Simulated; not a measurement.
CHAlNNa

```xyz
5

C    -2.2730    1.0415   -0.5871
Al    0.7709    1.6253   -0.7768
N    -1.1999    1.4532   -0.8513
Na   -0.5511   -0.2871    0.8949
H     1.0239    2.7953   -1.8669
```

Geometry: PBE0-D3(BJ)/def2-SVP.

The calculation used isolated molecule in a Gaussian basis; Kohn-Sham density functional theory, functional PBE0.

What can the converged electron density and electron localisation function tell about the bonding?

C–N (1.18 Å): ρ at the midpoint is about 3.6 e/Å³; the ELF peaks at about 0.90 between the atoms; a multiple bond.
Al–N (1.98 Å): ρ is about 0.52 e/Å³ halfway; the ELF peaks at about 0.95 in the valence shell of N, 0.7 Å from its nucleus, and is about 0.60 at the midpoint.
Na–N (2.55 Å): the density is about 0.14 e/Å³ at the midpoint; the ELF peaks at about 0.75 in the valence shell of N, 0.7 Å from its nucleus, and is about 0.15 at the midpoint (an ionic contact with no shared pair).
C–Na (2.63 Å): ρ is about 0.13 e/Å³ halfway; the ELF peaks at about 0.65 in the valence shell of C, 0.8 Å from its nucleus, and is about 0.20 at the midpoint.

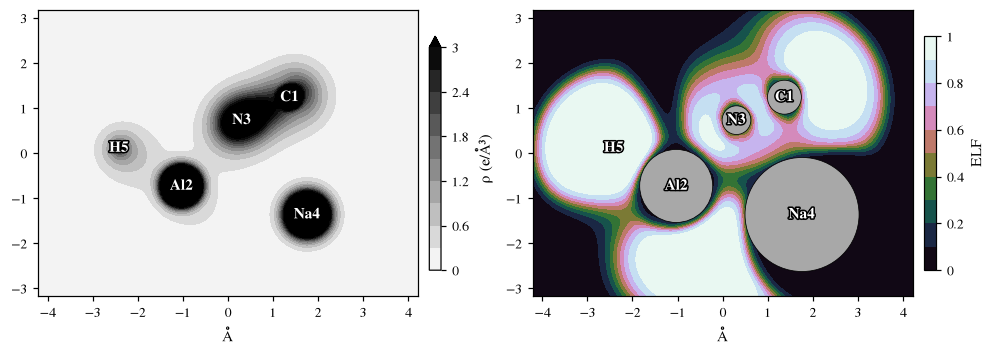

Computed electron density and electron localisation function on the molecular plane, in this order. Grey discs cover the atomic cores in the ELF map. 

Run time: the run behind this (5 atoms in its input) took 12 s of wall time on one thread of Intel Xeon at 2.5 GHz (Skylake/Cascade Lake). Launch command: `dft run input.yaml --threads 1 --pin off --max-ram 2610MiB --events-out events.jsonl --progress --plain --runs-dir runs`. The host was shared, and the program was a development build.
